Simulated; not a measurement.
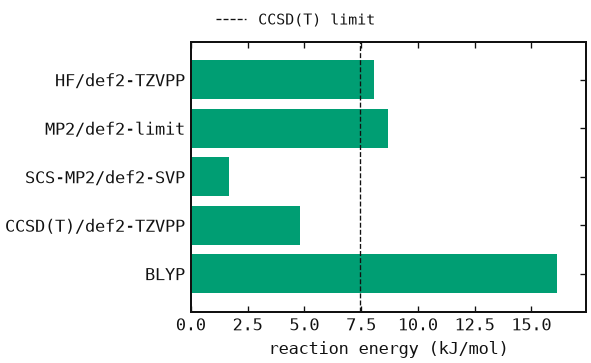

Electronic reaction energy of BSiH₅S (BS[SiH3]) + BSiNH₅Cl (BN[SiH2]Cl) → BSi₂NH₇Cl (BN([SiH3])[SiH2]Cl) + BH₃S (BS) (SMILES in brackets) at several levels (functionals in def2-TZVPP unless a basis is named), isolated molecules at PBE0-D4 triple-zeta geometries, minima by their frequencies, no zero-point or thermal terms. The line is frozen-core CCSD(T) at the basis limit (MP2 extrapolated from triple and quadruple zeta, plus CCSD(T) less MP2 in a smaller set). The distance of SCS-MP2/def2-SVP and CCSD(T)/def2-TZVPP to the limit includes basis error.

Question: What do zero-point energy and temperature add?

Answer: Zero-point change −6.5 kJ/mol; at 298.15 K and 1 bar the CCSD(T) limit plus thermal terms gives an enthalpy of reaction of 1.2 and a free energy of 3.6 kJ/mol (harmonic PBE0-D4 modes, ideal gas).

Question: Give the values.

Answer:
| level | kJ/mol | less CCSD(T) limit |
| --- | --- | --- |
| HF/def2-TZVPP | 8.1 | 0.6 |
| MP2/def2-limit | 8.7 | 1.2 |
| SCS-MP2/def2-SVP | 1.7 | −5.8 |
| CCSD(T)/def2-TZVPP | 4.8 | −2.7 |
| BLYP | 16.1 | 8.7 |
| CCSD(T) limit | 7.5 | 0.0 |

Known limits of this run: one conformer of each flexible molecule.
